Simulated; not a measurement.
```tsv
atom	x (Å)	y (Å)	z (Å)
C	-1.8034	-0.2655	0.2966
Al	0.0331	0.1587	-0.1538
C	1.6725	-0.6288	0.5156
C	0.2644	1.5882	-1.4636
N	0.4007	2.4329	-2.2385
H	-1.8899	-1.0704	1.0296
H	-2.3137	0.6159	0.6987
H	-2.3614	-0.5600	-0.5983
H	2.2949	-0.9894	-0.3095
H	1.4989	-1.4615	1.2005
H	2.2694	0.1227	1.0433
```

Geometry: PBE0-D4/def2-TZVP.

Theory: RKS PBE0-D4/def2-TZVPP.

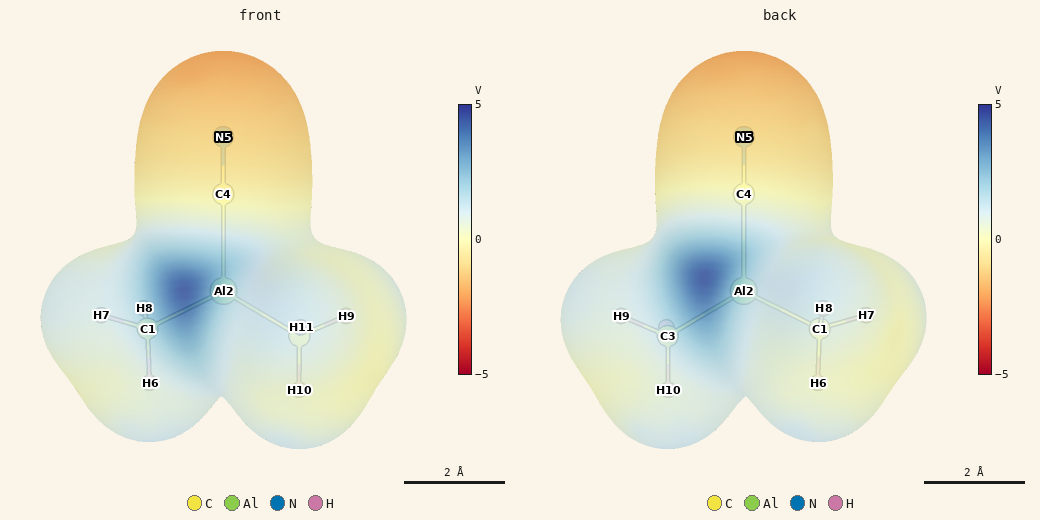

C$_{3}$H$_{6}$AlN (SMILES [CH3][Al]([CH3])[C]#N). The electrostatic potential painted on the density surface at 0.002 e/bohr³, seen from the front and from behind; the colour scale runs from red (negative) to blue (positive).

Q: Where is the surface potential most negative and most positive?

A: The most negative region (about −1.9 V) lies over N5, the most positive (about +4.2 V) over Al2. N5 is a likely acceptor of a hydrogen bond.

Timing: the PBE0-D4/def2-TZVPP single point behind this (11 atoms in its input) took 2.5 s on 4 threads of Arm Neoverse V1. Command: `dft run in.yaml --threads 4 --pin off --events-out ev --progress --plain --max-ram 10444MiB`. The host was shared, and the program was a development build.
